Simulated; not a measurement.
# Geometry relaxation of C2H3ClO

C2H3ClO, SMILES CC(=O)Cl, computed with B3LYP/6-31G*, RKS.

The geometry comes from this level: PBE0-D4/def2-TZVP. Figures and captions count atoms from 1; the log counts them from 0 in places.

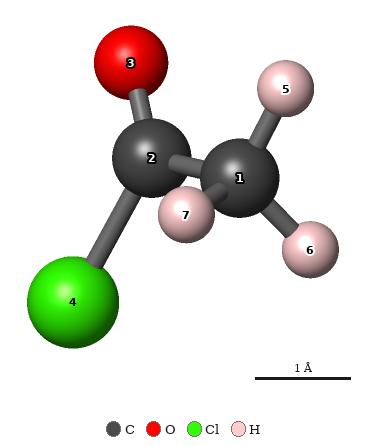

*The starting structure (ball-and-stick view, seen at a tilt; atoms are numbered from 1 in the order of the input).*

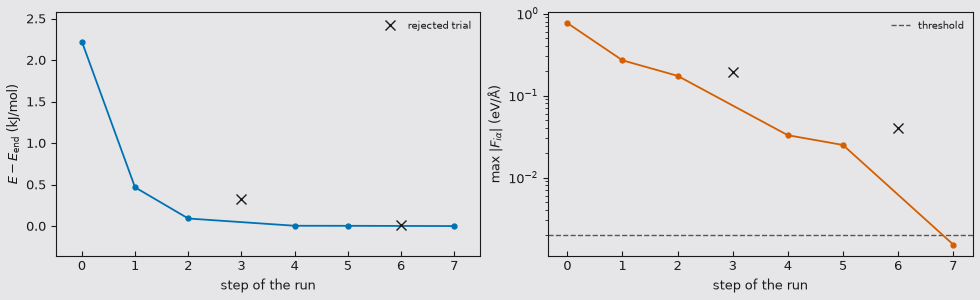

*Progress of the relaxation, step by step (the first geometry is step 0 here and step 1 in the log).*

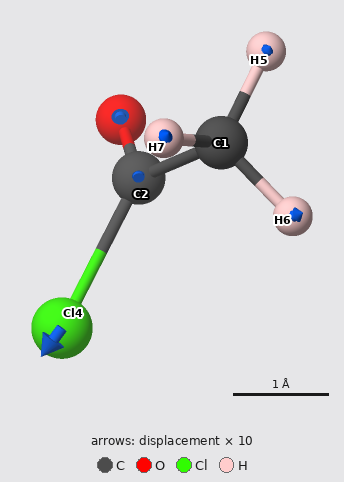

*The starting structure with the displacements as blue arrows, magnified 10 times (ball-and-stick view, seen at a tilt). The two geometries are laid on each other by the best rigid fit.*

Cl4 moves most after the best rigid fit: 0.038 Å. Largest moves by element: Cl 0.038 Å, O 0.017 Å, H 0.013 Å, C 0.009 Å. Distances before and after: C2–Cl4 1.794 → 1.835 Å, C1–C2 1.491 → 1.504 Å, C2–O3 1.179 → 1.187 Å. Over 7 geometry steps the energy falls by 2.22 kJ/mol. Largest force component: 0.77 eV/Å at the start, 0.0015 eV/Å at the end. The line search rejected the trial steps at points 3, 6 (counted from 0) and went back. (Atoms are counted from 1 in the order of the input.)

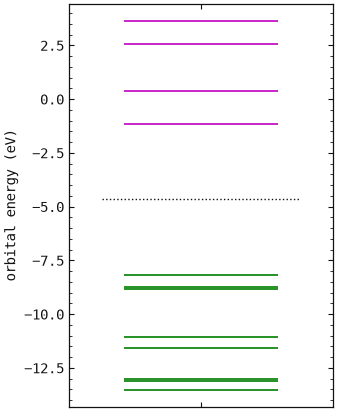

*Orbital energies near the frontier; the dotted line parts filled from empty levels, and levels within 0.02 eV of each other stand side by side.*

Highest filled −8.17 eV, lowest empty −1.13 eV, 7.04 eV apart.

The input that produced these results follows, with the program's output.

### Input
```yaml
crystal:
  periodic: [false, false, false]
  atoms:
    - {symbol: C, position_ang: [0.144710, 0.666770, 0.108700]}
    - {symbol: C, position_ang: [0.017280, -0.815930, 0.021550]}
    - {symbol: O, position_ang: [0.681540, -1.630880, 0.555040]}
    - {symbol: Cl, position_ang: [-1.337090, -1.306820, -1.047030]}
    - {symbol: H, position_ang: [0.973300, 0.921250, 0.767410]}
    - {symbol: H, position_ang: [-0.788440, 1.089970, 0.484050]}
    - {symbol: H, position_ang: [0.308710, 1.075650, -0.889730]}
basis:
  gaussian: {orbitals: "6-31G*"}
hamiltonian: {xc: {name: B3LYP}}
relax: {f_tol: 0.002}
output: {orbitals: {seedname: orbitals}}
```

Launched with:
```bash
dft run run.yaml --threads 1 --pin off --max-ram 3480MiB --events-out events.jsonl --progress --plain --runs-dir runs
```

### Output
```
The last accepted step is kept in runs//last_step.txt (removed where the run ends without a failure and the disk answers)
Functional definition: B3LYP
  name "B3LYP"
  parameter a0 = 0.2
  parameter ax = 0.72
  parameter ac = 0.81
  exchange = (1 - a0 - ax)*slater_x + ax*b88_x + a0*exact_x
  correlation = (1 - ac)*vwn_rpa_c + ac*lyp_c
756 factors; integrals over basis functions are off by at most 3.8e-4 eV
mean field evaluation 1: about -16687.6516 eV, gradient 5.1e1 eV
mean field evaluation 2: about -16673.1793 eV, gradient 1.0e2 eV
mean field evaluation 4: about -16692.6422 eV, gradient 3.8e0 eV
mean field evaluation 8: about -16692.6906 eV, gradient 1.0e-1 eV
mean field -16692.69061062 eV, -613.4450652282 hartree, gradient 3.3e-5 eV, S^2 0.000000; 0 other end points of the search recorded, 0 dependent functions left out
the calculation of the forces begins
reference -16692.69077368 eV, -613.4450712205 hartree; 20, 20 occupied and 50, 50 virtual orbitals, 756 factors
relax step   1: F+E_penalty+E_count = -16692.69061062 eV  Δ(F+E_penalty+E_count) = +0.000e0 eV  max|allowed force component| = 7.657e-1 eV/Å  Δτ_max = 0.0000 Å  (26 SCF iters, accepted)
these checks for a lower state are left out or cut short: starts, cluster_reference, orbital_swaps, neighbouring_geometries, increment
756 factors; integrals over basis functions are off by at most 3.8e-4 eV
mean field evaluation 16: about -16692.6872 eV, gradient 1.1e0 eV
mean field -16692.70881716 eV, -613.4457343062 hartree, gradient 8.8e-5 eV, S^2 0.000000; 0 other end points of the search recorded, 0 dependent functions left out
the calculation of the forces begins
reference -16692.70898076 eV, -613.4457403186 hartree; 20, 20 occupied and 50, 50 virtual orbitals, 756 factors
relax step   2: F+E_penalty+E_count = -16692.70881716 eV  Δ(F+E_penalty+E_count) = -1.821e-2 eV  max|allowed force component| = 2.690e-1 eV/Å  Δτ_max = 0.0217 Å  (27 SCF iters, accepted)
these checks for a lower state are left out or cut short: starts, cluster_reference, orbital_swaps, neighbouring_geometries, increment
756 factors; integrals over basis functions are off by at most 3.8e-4 eV
mean field -16692.71271003 eV, -613.4458773667 hartree, gradient 8.9e-5 eV, S^2 0.000000; 0 other end points of the search recorded, 0 dependent functions left out
the calculation of the forces begins
reference -16692.71287416 eV, -613.4458833981 hartree; 20, 20 occupied and 50, 50 virtual orbitals, 756 factors
relax step   3: F+E_penalty+E_count = -16692.71271003 eV  Δ(F+E_penalty+E_count) = -3.893e-3 eV  max|allowed force component| = 1.741e-1 eV/Å  Δτ_max = 0.0145 Å  (28 SCF iters, accepted)
these checks for a lower state are left out or cut short: starts, cluster_reference, orbital_swaps, neighbouring_geometries, increment
756 factors; integrals over basis functions are off by at most 3.8e-4 eV
mean field -16692.71023124 eV, -613.4457862726 hartree, gradient 8.8e-5 eV, S^2 0.000000; 0 other end points of the search recorded, 0 dependent functions left out
the calculation of the forces begins
reference -16692.71039578 eV, -613.4457923194 hartree; 20, 20 occupied and 50, 50 virtual orbitals, 756 factors
relax step   4: F+E_penalty+E_count = -16692.71023124 eV  Δ(F+E_penalty+E_count) = +2.479e-3 eV  max|allowed force component| = 1.922e-1 eV/Å  Δτ_max = 0.0153 Å  (27 SCF iters, rejected (line search))
these checks for a lower state are left out or cut short: starts, cluster_reference, orbital_swaps, neighbouring_geometries, increment
756 factors; integrals over basis functions are off by at most 3.8e-4 eV
mean field evaluation 32: about -16692.6958 eV, gradient 2.2e-3 eV
mean field -16692.71361620 eV, -613.4459106676 hartree, gradient 8.9e-5 eV, S^2 0.000000; 0 other end points of the search recorded, 0 dependent functions left out
the calculation of the forces begins
reference -16692.71378061 eV, -613.4459167097 hartree; 20, 20 occupied and 50, 50 virtual orbitals, 756 factors
relax step   5: F+E_penalty+E_count = -16692.71361620 eV  Δ(F+E_penalty+E_count) = -9.062e-4 eV  max|allowed force component| = 3.281e-2 eV/Å  Δτ_max = 0.0065 Å  (27 SCF iters, accepted)
these checks for a lower state are left out or cut short: starts, cluster_reference, orbital_swaps, neighbouring_geometries, increment
756 factors; integrals over basis functions are off by at most 3.8e-4 eV
mean field -16692.71362446 eV, -613.4459109713 hartree, gradient 3.2e-5 eV, S^2 0.000000; 0 other end points of the search recorded, 0 dependent functions left out
the calculation of the forces begins
reference -16692.71378889 eV, -613.4459170139 hartree; 20, 20 occupied and 50, 50 virtual orbitals, 756 factors
relax step   6: F+E_penalty+E_count = -16692.71362446 eV  Δ(F+E_penalty+E_count) = -8.263e-6 eV  max|allowed force component| = 2.495e-2 eV/Å  Δτ_max = 0.0010 Å  (20 SCF iters, accepted)
these checks for a lower state are left out or cut short: starts, cluster_reference, orbital_swaps, neighbouring_geometries, increment
756 factors; integrals over basis functions are off by at most 3.8e-4 eV
mean field -16692.71357942 eV, -613.4459093161 hartree, gradient 1.0e-5 eV, S^2 0.000000; 0 other end points of the search recorded, 0 dependent functions left out
the calculation of the forces begins
reference -16692.71374385 eV, -613.4459153586 hartree; 20, 20 occupied and 50, 50 virtual orbitals, 756 factors
relax step   7: F+E_penalty+E_count = -16692.71357942 eV  Δ(F+E_penalty+E_count) = +4.504e-5 eV  max|allowed force component| = 4.071e-2 eV/Å  Δτ_max = 0.0038 Å  (25 SCF iters, rejected (line search))
these checks for a lower state are left out or cut short: starts, cluster_reference, orbital_swaps, neighbouring_geometries, increment
756 factors; integrals over basis functions are off by at most 3.8e-4 eV
mean field -16692.71365378 eV, -613.4459120489 hartree, gradient 1.6e-5 eV, S^2 0.000000; 0 other end points of the search recorded, 0 dependent functions left out
the calculation of the forces begins
reference -16692.71381820 eV, -613.4459180912 hartree; 20, 20 occupied and 50, 50 virtual orbitals, 756 factors
relax step   8: F+E_penalty+E_count = -16692.71365378 eV  Δ(F+E_penalty+E_count) = -2.932e-5 eV  max|allowed force component| = 1.523e-3 eV/Å  Δτ_max = 0.0014 Å  (23 SCF iters, accepted)
756 factors; integrals over basis functions are off by at most 3.8e-4 eV
mean field evaluation 64: about -16692.7137 eV, gradient 6.2e-4 eV
mean field -16692.71365378 eV, -613.4459120489 hartree, gradient 1.6e-5 eV, S^2 0.000000; 1 other end points of the search recorded, 0 dependent functions left out
the calculation of the forces begins
reference -16692.71381820 eV, -613.4459180912 hartree; 20, 20 occupied and 50, 50 virtual orbitals, 756 factors
Total energy: -16692.71381820 eV, -613.4459180912 hartree
Atom 0 at     0.145435     0.674647     0.109067 Å, force     0.000111    -0.000796     0.000005 eV/Å
Atom 1 at     0.022743    -0.821654     0.026133 Å, force     0.000856     0.001523    -0.000026 eV/Å
Atom 2 at     0.690548    -1.642771     0.563768 Å, force     0.000226     0.001150     0.000711 eV/Å
Atom 3 at    -1.361447    -1.327687    -1.067710 Å, force    -0.000440     0.000519    -0.000371 eV/Å
Atom 4 at     0.977412     0.928655     0.769351 Å, force    -0.001069    -0.001373    -0.000912 eV/Å
Atom 5 at    -0.787445     1.101454     0.489929 Å, force     0.000257    -0.000543     0.000372 eV/Å
Atom 6 at     0.312764     1.087367    -0.890549 Å, force     0.000061    -0.000480     0.000221 eV/Å
Dipole moment:     0.069524     0.595257     0.049397 e Å
```

### Trajectory as extended XYZ (Å, eV, eV/Å), 8 frames, from step=1 to step=8
```
7
Properties=species:S:1:pos:R:3:forces:R:3 step=1 energy=-16692.69061
C     0.1447    0.6668    0.1087    0.0019   0.2659  -0.0025
C     0.0173   -0.8159    0.0215   -0.1738   0.4845  -0.1411
O     0.6815   -1.6309    0.5550    0.6672  -0.7657   0.5357
Cl   -1.3371   -1.3068   -1.0470   -0.5429  -0.2092  -0.4287
H     0.9733    0.9213    0.7674    0.0808   0.0430   0.0639
H    -0.7884    1.0900    0.4840   -0.0727   0.0915   0.0570
H     0.3087    1.0756   -0.8897    0.0395   0.0901  -0.0842
7
Properties=species:S:1:pos:R:3:forces:R:3 step=2 energy=-16692.70882
C     0.1441    0.6709    0.1082   -0.0090   0.1198  -0.0077
C     0.0157   -0.8211    0.0207    0.2364  -0.0151   0.1828
O     0.6879   -1.6401    0.5604    0.0260  -0.0206   0.0232
Cl   -1.3483   -1.3229   -1.0564   -0.2690  -0.0980  -0.2115
H     0.9750    0.9238    0.7683    0.0275  -0.0052   0.0221
H    -0.7866    1.1019    0.4877   -0.0242   0.0099   0.0186
H     0.3122    1.0874   -0.8890    0.0122   0.0091  -0.0276
7
Properties=species:S:1:pos:R:3:forces:R:3 step=3 energy=-16692.71271
C     0.1447    0.6738    0.1084   -0.0206   0.0315  -0.0251
C     0.0181   -0.8222    0.0211    0.1741  -0.0411   0.1604
O     0.6907   -1.6399    0.5631   -0.0740   0.0595  -0.0674
Cl   -1.3581   -1.3312   -1.0630   -0.0805  -0.0227  -0.0688
H     0.9765    0.9241    0.7700    0.0007  -0.0095  -0.0001
H    -0.7866    1.1045    0.4896    0.0021  -0.0105  -0.0019
H     0.3148    1.0909   -0.8893   -0.0019  -0.0074   0.0029
7
Properties=species:S:1:pos:R:3:forces:R:3 step=4 energy=-16692.71023 accepted=F
C     0.1426    0.6795    0.1054    0.1244  -0.1547   0.1393
C     0.0281   -0.8179    0.0319   -0.1701  -0.1506  -0.1922
O     0.6890   -1.6502    0.5603    0.0719   0.1591   0.0727
Cl   -1.3592   -1.3288   -1.0628   -0.0267   0.0274  -0.0136
H     0.9739    0.9213    0.7685    0.0420   0.1074   0.0323
H    -0.7889    1.1033    0.4876   -0.0459   0.0192   0.0181
H     0.3145    1.0928   -0.8910    0.0043  -0.0078  -0.0567
7
Properties=species:S:1:pos:R:3:forces:R:3 step=5 energy=-16692.71362
C     0.1452    0.6750    0.1091   -0.0081  -0.0112   0.0080
C     0.0212   -0.8213    0.0267    0.0328  -0.0096  -0.0104
O     0.6911   -1.6419    0.5629   -0.0142   0.0078   0.0028
Cl   -1.3611   -1.3291   -1.0679   -0.0058   0.0052   0.0031
H     0.9775    0.9276    0.7694   -0.0003   0.0016   0.0002
H    -0.7872    1.1024    0.4903   -0.0024   0.0059  -0.0008
H     0.3133    1.0873   -0.8905   -0.0020   0.0004  -0.0030
7
Properties=species:S:1:pos:R:3:forces:R:3 step=6 energy=-16692.71362
C     0.1454    0.6748    0.1092   -0.0055  -0.0047   0.0073
C     0.0216   -0.8214    0.0267    0.0250  -0.0075  -0.0100
O     0.6911   -1.6421    0.5633   -0.0123   0.0056   0.0018
Cl   -1.3611   -1.3287   -1.0680   -0.0038   0.0035   0.0033
H     0.9778    0.9273    0.7696   -0.0064   0.0028  -0.0047
H    -0.7872    1.1025    0.4895   -0.0028   0.0025   0.0073
H     0.3124    1.0876   -0.8903    0.0058  -0.0021  -0.0050
7
Properties=species:S:1:pos:R:3:forces:R:3 step=7 energy=-16692.71358 accepted=F
C     0.1453    0.6750    0.1087    0.0146  -0.0122  -0.0086
C     0.0246   -0.8213    0.0244   -0.0407  -0.0019   0.0236
O     0.6906   -1.6427    0.5636    0.0172   0.0000  -0.0073
Cl   -1.3633   -1.3278   -1.0658    0.0097   0.0032  -0.0053
H     0.9761    0.9285    0.7704    0.0063   0.0036   0.0034
H    -0.7882    1.1005    0.4892   -0.0022  -0.0007  -0.0047
H     0.3149    1.0878   -0.8904   -0.0049   0.0079  -0.0011
7
Properties=species:S:1:pos:R:3:forces:R:3 step=8 energy=-16692.71365
C     0.1454    0.6746    0.1091    0.0001  -0.0008   0.0000
C     0.0227   -0.8217    0.0261    0.0009   0.0015   0.0000
O     0.6905   -1.6428    0.5638    0.0002   0.0011   0.0007
Cl   -1.3614   -1.3277   -1.0677   -0.0004   0.0005  -0.0004
H     0.9774    0.9287    0.7694   -0.0011  -0.0014  -0.0009
H    -0.7874    1.1015    0.4899    0.0003  -0.0005   0.0004
H     0.3128    1.0874   -0.8905    0.0001  -0.0005   0.0002
```

### Key numbers

```json
{"quantity": "outcome", "value": "converged"}
{"quantity": "total energy", "value": "−613.445918 hartree"}
{"quantity": "basis functions", "value": "70"}
{"quantity": "largest force", "value": "0.002 eV/Å"}
{"quantity": "SCF solution under orbital rotations", "value": "stable"}
{"quantity": "HOMO", "value": "−8.17 eV"}
{"quantity": "LUMO", "value": "−1.13 eV"}
{"quantity": "dipole moment", "value": "2.89 D"}
{"quantity": "hardware", "value": "1 thread of Arm Neoverse V2, 24 GiB of memory available, shared host"}
{"quantity": "wall time", "value": "23 s"}
{"quantity": "peak memory", "value": "0.14 GiB"}
```
